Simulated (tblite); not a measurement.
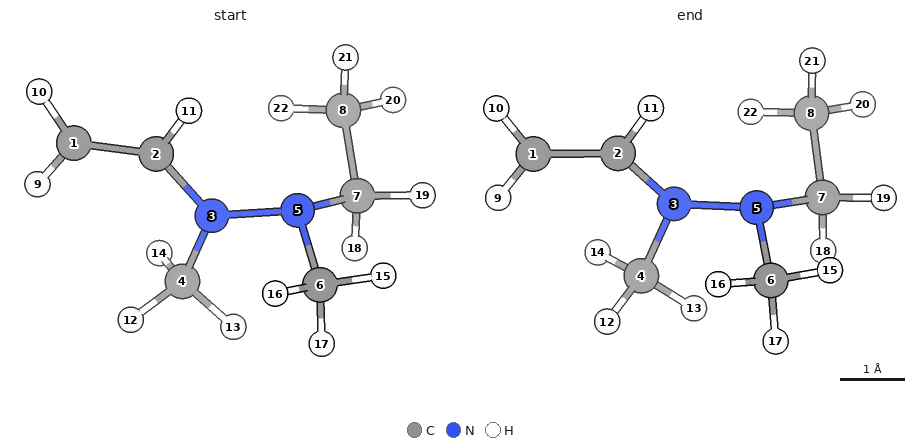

The structure of C6H14N2 before (left) and after (right) a relaxation, at one scale.

The picture is a ball-and-stick view, seen at a tilt.

These are results of GFN2-xTB geometry optimisation, gas phase (tblite 0.8.0), not measurements. 

### Summarise the run.

After 121 geometry steps the energy has fallen by 3.60 kcal/mol. The atom that moves furthest after the best rigid fit is H13 (0.39 Å). Largest moves by element: H 0.39 Å, N 0.27 Å, C 0.22 Å. Near-neighbour distances that change, for instance: C2–N3 1.400 → 1.376 Å, N5–C7 1.477 → 1.454 Å, C1–H10 1.093 → 1.074 Å, N3–N5 1.417 → 1.400 Å. Among the angles between lasting bonds that change: N3–N5–C6 110.6° → 113.7°, C4–N3–N5 122.6° → 119.5°, H15–C6–H16 105.7° → 108.7°. Cost: 0.66 s on 1 thread of Arm Neoverse V2, with other jobs on the host.
